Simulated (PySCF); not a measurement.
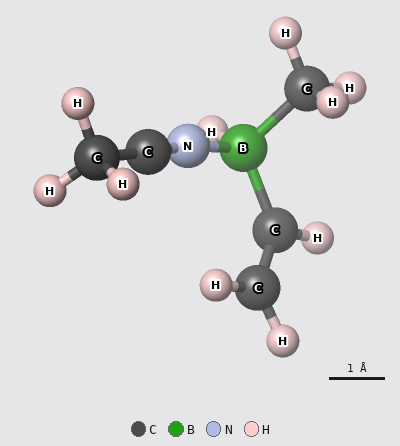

*The structure (ball-and-stick view, seen at a tilt).*

Bond lengths as drawn: B–C 1.61 to 1.64 Å, B–H 1.19 Å, B–N 1.47 Å, C–C 1.32 to 1.43 Å, C–H 1.08 to 1.09 Å and C–N 1.15 Å.

**Run report: C$_{5}$H$_{10}$BN, NMR shielding calculation**

The run: NMR shielding calculation of C$_{5}$H$_{10}$BN. Method and program: GIAO KT3/6-31G NMR shielding, non-relativistic, gas phase (PySCF 2.14.0).

The geometry comes from this level: GFN2-xTB. It belongs to a series of runs on one base structure; here: KT3/6-31G; guess vsap. Figures and captions count atoms from 1; the log counts them from 0 in places.

### Log
```
final grid: 131960 points
cycle   1  E = -261.5944625966  dE =  1.679e+01  |g| = 5.529e+00  |ddm| = 3.286e+01
cycle   2  E = -216.7982264915  dE =  4.480e+01  |g| = 8.274e+00  |ddm| = 4.014e+01
cycle   3  E = -275.2852348803  dE = -5.849e+01  |g| = 3.960e+00  |ddm| = 2.393e+01
cycle   4  E = -280.1049184292  dE = -4.820e+00  |g| = 1.186e+00  |ddm| = 5.782e+00
cycle   5  E = -280.3512763936  dE = -2.464e-01  |g| = 8.291e-01  |ddm| = 2.701e+00
cycle   6  E = -280.5316346562  dE = -1.804e-01  |g| = 2.538e-01  |ddm| = 1.073e+00
cycle   7  E = -280.5436244539  dE = -1.199e-02  |g| = 1.561e-01  |ddm| = 3.727e-01
cycle   8  E = -280.5486733327  dE = -5.049e-03  |g| = 4.932e-02  |ddm| = 1.479e-01
cycle   9  E = -280.5489113182  dE = -2.380e-04  |g| = 4.139e-02  |ddm| = 4.571e-02
cycle  10  E = -280.5492629380  dE = -3.516e-04  |g| = 2.252e-02  |ddm| = 3.235e-02
cycle  11  E = -280.5494197585  dE = -1.568e-04  |g| = 2.880e-03  |ddm| = 3.352e-02
cycle  12  E = -280.5494219634  dE = -2.205e-06  |g| = 1.210e-03  |ddm| = 5.902e-03
cycle  13  E = -280.5494224070  dE = -4.436e-07  |g| = 3.075e-04  |ddm| = 2.128e-03
cycle  14  E = -280.5494224356  dE = -2.861e-08  |g| = 1.145e-04  |ddm| = 5.787e-04
cycle  15  E = -280.5494224393  dE = -3.693e-09  |g| = 2.891e-05  |ddm| = 1.671e-04
cycle  16  E = -280.5494224395  dE = -1.846e-10  |g| = 1.764e-05  |ddm| = 4.977e-05
converged SCF energy = -280.5494224395

GIAO shielding tensors (ppm)
atom      isotropic    diamagn.    paramagn.     s11        s22        s33       span
  0 C      101.215     259.764    -158.549      9.335    113.157    181.153    171.818
  1 C       63.654     251.686    -188.032    -45.444     56.780    179.626    225.070
  2 B      138.047     190.963     -52.916    126.233    137.741    150.167     23.933
  3 C      188.363     247.588     -59.225    181.122    187.636    196.332     15.210
  4 N       71.459     326.697    -255.238    -63.362    -50.216    327.956    391.318
  5 C      100.613     278.046    -177.433     27.096     33.724    241.020    213.924
  6 C      193.885     249.030     -55.145    185.536    185.846    210.272     24.736
  7 H       27.864      30.489      -2.624     25.251     26.802     31.540      6.288
  8 H       28.356      36.489      -8.134     26.806     27.186     31.076      4.270
  9 H       26.428      30.164      -3.736     24.548     25.979     28.756      4.208
 10 H       30.205      30.775      -0.570     27.482     30.184     32.949      5.467
 11 H       32.929      30.951       1.979     29.276     30.791     38.721      9.444
 12 H       32.862      30.589       2.273     28.944     30.227     39.417     10.473
 13 H       33.367      31.641       1.727     30.488     31.848     37.766      7.277
 14 H       30.507      28.559       1.948     25.676     28.704     37.142     11.466
 15 H       30.448      28.938       1.510     25.447     29.018     36.877     11.429
 16 H       30.613      28.045       2.568     25.571     28.887     37.381     11.810
```

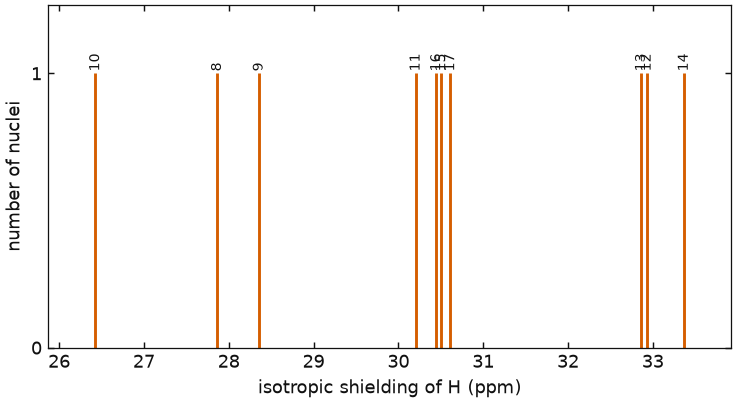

*Isotropic shieldings of the hydrogen nuclei in this fixed geometry, labelled by atom number; shielding grows to the right, so chemical shift grows to the left.*

The least shielded is H10 (26.4 ppm), the most shielded H14 (33.4 ppm).

This output came from the following input.

### The input
```
{"job": {"kind": "nmr", "xc": "KT3", "basis": "6-31G", "pop": false, "scf": {"guess": "vsap"}}, "charge": 0, "multiplicity": 1}
C     -0.959370     2.029762     0.591865
C     -1.531047     1.014808    -0.032666
B     -0.881835    -0.375714    -0.521526
C     -1.557125    -1.657701     0.243987
N      0.536704    -0.352350    -0.138356
C      1.606934    -0.211687     0.256695
C      2.954687    -0.058925     0.712530
H     -1.497564     2.922737     0.877844
H      0.090118     2.029825     0.855955
H     -2.589067     1.102373    -0.256603
H     -0.900229    -0.484879    -1.710586
H     -1.095299    -2.597999    -0.051401
H     -2.613499    -1.722269    -0.000964
H     -1.476939    -1.572632     1.325837
H      3.461299     0.692856     0.106600
H      2.958641     0.260483     1.755049
H      3.486593    -1.006658     0.625293
```

The first line tells a small driver script what to run in PySCF; the rest is the geometry in Å.

Launch command:
```bash
OMP_NUM_THREADS=1 python <driver script> task.json out
```

### Summary

```tsv
quantity	value
outcome	converged
total energy	−280.549422 hartree
HOMO	−5.08 eV
LUMO	−1.26 eV
dipole moment	6.25 D
isotropic shielding, C	63.7 to 193.9 ppm
isotropic shielding, B	138.0 ppm
isotropic shielding, N	71.5 ppm
isotropic shielding, H	26.4 to 33.4 ppm
hardware	1 CPU thread, shared host
wall time	14 s
peak memory	0.48 GiB
```

### Remarks

Settings chosen away from the usual ones: KT3/6-31G; guess vsap.

Hardware: one thread of Intel Xeon Platinum 8559C. The machine was shared with other jobs.
